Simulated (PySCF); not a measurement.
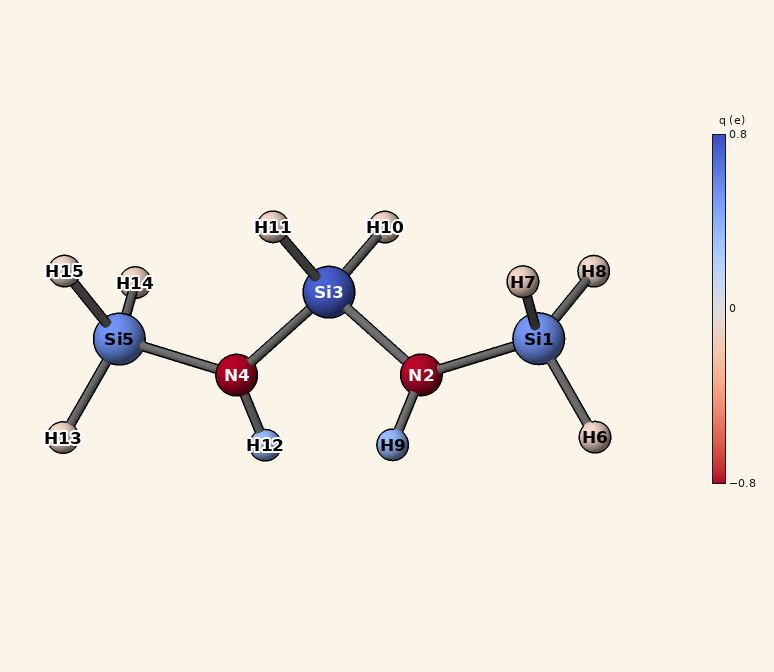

Atoms are coloured by their ESP-fitted charges. The geometry was computed by an optimisation with GFN2-xTB. No frequency run is at hand to confirm it as a minimum. Level of theory: PBE0/pcSseg-1, gas phase (PySCF 2.14.0).

Question: Which atom carries the highest charge (most positive or least negative)?

Answer: Si3 (0.73 e).

Question: And the lowest?

Answer: N2, N4 (−0.80 to −0.79 e).

Give the ESP-fitted charges atom by atom.

| atom | value (e) |
| --- | --- |
| Si1 | 0.52 |
| N2 | −0.79 |
| Si3 | 0.73 |
| N4 | −0.80 |
| Si5 | 0.53 |
| H6 | −0.11 |
| H7 | −0.12 |
| H8 | −0.10 |
| H9 | 0.36 |
| H10 | −0.13 |
| H11 | −0.13 |
| H12 | 0.36 |
| H13 | −0.11 |
| H14 | −0.12 |
| H15 | −0.10 |

The geometry is semi-empirical. Around Si such bond lengths and angles can be off by a tenth of an ångström or more and by several degrees, and values that hang on the shape move with them.

A run of the PBE0/pcSseg-1 NMR shielding calculation behind this (15 atoms in its input) took 16 s (wall time) on one thread of Arm Neoverse V1, with a peak memory of 0.8 GiB. The host was shared with other jobs.
